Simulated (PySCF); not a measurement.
Run report: C$_{18}$H$_{10}$Se, excited-state calculation

- system: C$_{18}$H$_{10}$Se, SMILES c1ccc2[se]c3ccc4cccc5cc(c1)c2c5c43
- method: TDA CAM-B3LYP/def2-SVP, vertical, gas phase, core orbitals frozen in the response, virtual orbitals cut by energy (PySCF 2.14.0)

The geometry comes from this level: GFN2-xTB.

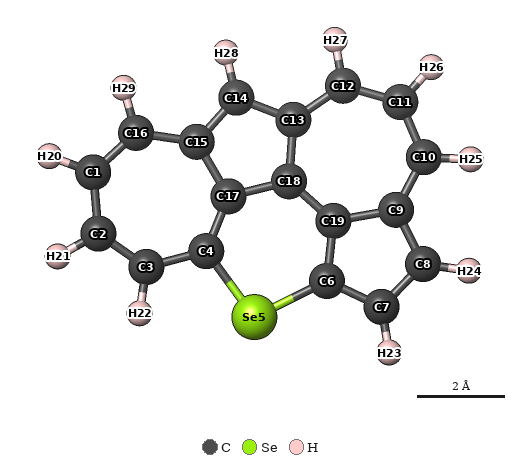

*The input geometry (ball-and-stick view, seen on its broad side; atoms are numbered from 1 in the order of the input).*

Bond lengths as drawn: C–C 1.35 to 1.47 Å, C–H 1.07 to 1.09 Å and C–Se 1.88 to 1.89 Å.

## The input
```
{"job": {"kind": "uv", "basis": "def2-SVP", "grid": 1, "kgrid": 0, "vcut": 1.5, "nstates": 6, "ntriplets": 2, "tda": true, "delta": [], "pop": true, "xc": "CAM-B3LYP"}, "charge": 0, "multiplicity": 1}
C      4.160200    -0.192104     0.146646
C      3.931337     0.972129     0.934861
C      2.767360     1.579812     1.259973
C      1.415468     1.238955     0.920797
Se     0.188576     2.447425     1.703742
C     -1.421600     1.682339     1.118679
C     -2.729184     2.092669     1.413385
C     -3.611599     1.239039     0.778483
C     -2.891582     0.265951     0.061027
C     -3.438353    -0.751086    -0.695174
C     -2.795979    -1.744271    -1.432974
C     -1.444272    -1.979622    -1.581203
C     -0.359515    -1.296545    -1.028368
C      0.995011    -1.667112    -1.213077
C      1.829495    -0.813192    -0.528274
C      3.241476    -0.955942    -0.491218
C      1.000987     0.189924     0.138313
C     -0.368932    -0.141030    -0.183323
C     -1.464546     0.553801     0.286391
H      5.197352    -0.486837     0.056189
H      4.830722     1.428841     1.330647
H      2.843061     2.464794     1.886003
H     -2.986619     2.932758     2.034384
H     -4.683317     1.299088     0.824056
H     -4.522751    -0.775304    -0.717533
H     -3.450089    -2.429469    -1.957559
H     -1.172697    -2.823437    -2.206092
H      1.317870    -2.507840    -1.800151
H      3.610178    -1.806960    -1.052113
```

The first line tells a small driver script what to run in PySCF; the rest is the geometry in Å.

Command:
```bash
OMP_NUM_THREADS=1 python <driver script> task.json out
```

## What the program printed
```
start: PBE on a coarse grid of 114905 points
cycle   1  E = -3091.2725804952  dE =  2.409e+00  |g| = 7.408e-01  |ddm| = 8.357e+00
cycle   2  E = -3090.8453043725  dE =  4.273e-01  |g| = 1.372e+00  |ddm| = 3.087e+00
cycle   3  E = -3091.3402995874  dE = -4.950e-01  |g| = 5.157e-01  |ddm| = 2.708e+00
cycle   4  E = -3091.4255199248  dE = -8.522e-02  |g| = 1.547e-01  |ddm| = 9.057e-01
cycle   5  E = -3091.4297206878  dE = -4.201e-03  |g| = 1.032e-01  |ddm| = 3.934e-01
cycle   6  E = -3091.4323242325  dE = -2.604e-03  |g| = 5.421e-02  |ddm| = 2.170e-01
cycle   7  E = -3091.4330829343  dE = -7.587e-04  |g| = 2.325e-02  |ddm| = 9.888e-02
cycle   8  E = -3091.4332585486  dE = -1.756e-04  |g| = 8.240e-03  |ddm| = 4.522e-02
final grid: 114905 points
cycle   9  E = -3092.3538283225  dE = -1.413e-02  |g| = 5.412e-02  |ddm| = 8.085e-01
cycle  10  E = -3092.3539958887  dE = -1.676e-04  |g| = 6.066e-02  |ddm| = 1.933e-01
cycle  11  E = -3092.3549842692  dE = -9.884e-04  |g| = 1.643e-02  |ddm| = 9.419e-02
cycle  12  E = -3092.3550824725  dE = -9.820e-05  |g| = 7.846e-03  |ddm| = 3.322e-02
cycle  13  E = -3092.3551094302  dE = -2.696e-05  |g| = 1.869e-03  |ddm| = 1.568e-02
cycle  14  E = -3092.3551072994  dE =  2.131e-06  |g| = 1.210e-03  |ddm| = 5.830e-03
cycle  15  E = -3092.3551122831  dE = -4.984e-06  |g| = 4.892e-04  |ddm| = 4.815e-03
cycle  16  E = -3092.3551112501  dE =  1.033e-06  |g| = 2.475e-04  |ddm| = 1.725e-03
cycle  17  E = -3092.3551111292  dE =  1.210e-07  |g| = 1.147e-04  |ddm| = 1.043e-03
cycle  18  E = -3092.3551140505  dE = -2.921e-06  |g| = 8.506e-05  |ddm| = 8.335e-04
converged SCF energy = -3092.3551140505

Static polarisability (au): isotropic 240.245, principal 83.300 281.123 356.313

Singlet excitations
state   eV       nm        f      main configurations
  1   1.5172    817.2   0.01206   H->L 0.95
  2   2.5104    493.9   0.01870   H-1->L 0.85, H->L+2 0.09
  3   3.0204    410.5   0.13948   H->L+1 0.62, H->L+2 0.19
  4   3.4278    361.7   0.14832   H->L+2 0.56, H->L+1 0.22
  5   3.8094    325.5   0.11368   H-1->L+1 0.71, H->L+3 0.14
  6   4.2078    294.7   0.00683   H-2->L 0.62, H-1->L+2 0.23

Triplet excitations (Tamm-Dancoff, eV): 1.1067 1.7779
```

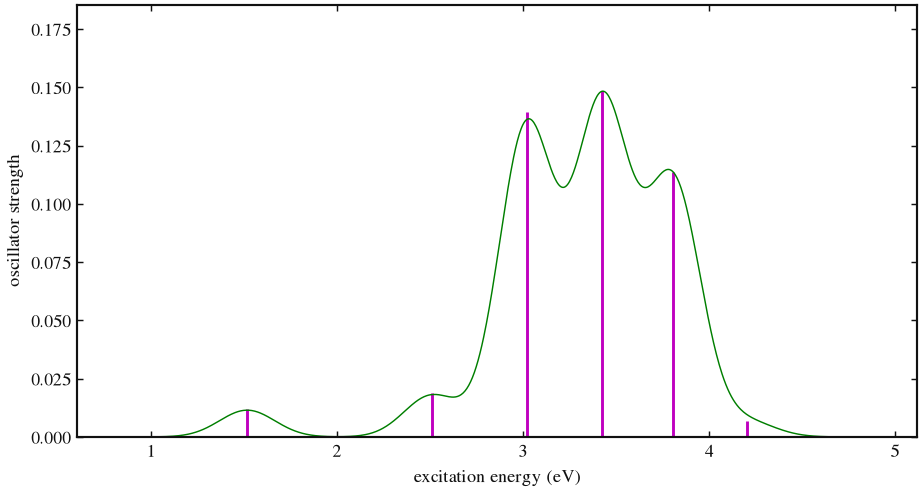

*Computed excitations as sticks (degenerate states added up, dark ones marked on the axis), with a Gaussian envelope of 0.35 eV full width at half maximum, scaled to the tallest.*

Of the 6 states the lowest lies at 1.52 eV (f = 0.012); the strongest line is at 3.43 eV, or 362 nm (f = 0.148).

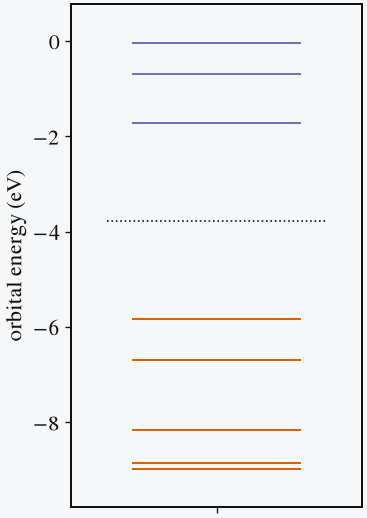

*Orbital energies near the frontier; the dotted line parts filled from empty levels, and levels within 0.02 eV of each other stand side by side.*

Highest filled −5.84 eV, lowest empty −1.71 eV, 4.13 eV apart.

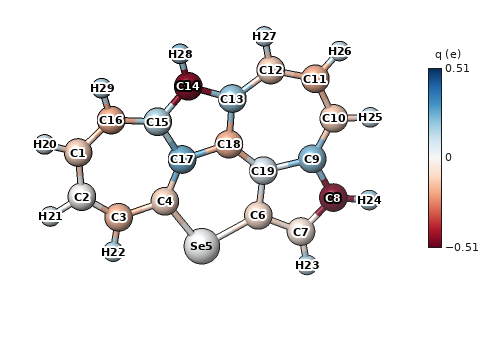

*ESP-fitted charges, as the colour of each atom (ball-and-stick view, seen at a tilt; atoms are numbered from 1 in the order of the input).*

By element: C −0.49 to +0.26, Se +0.01 and H +0.09 to +0.19 e.

## Key numbers

| quantity | value |
| --- | --- |
| outcome | converged |
| total energy | −3092.355114 hartree |
| HOMO | −5.84 eV |
| LUMO | −1.71 eV |
| dipole moment | 1.77 D |
| mean polarisability | 240.25 a.u. |
| lowest singlet excitation | 1.52 eV |
| hardware | 1 CPU thread, shared host |
| wall time | 2.1 min |
| peak memory | 0.71 GiB |

## Notes

Spin–orbit coupling is left out, which matters for the heavy atoms.

Hardware: one thread of Arm Neoverse V2. The machine was shared with other jobs.
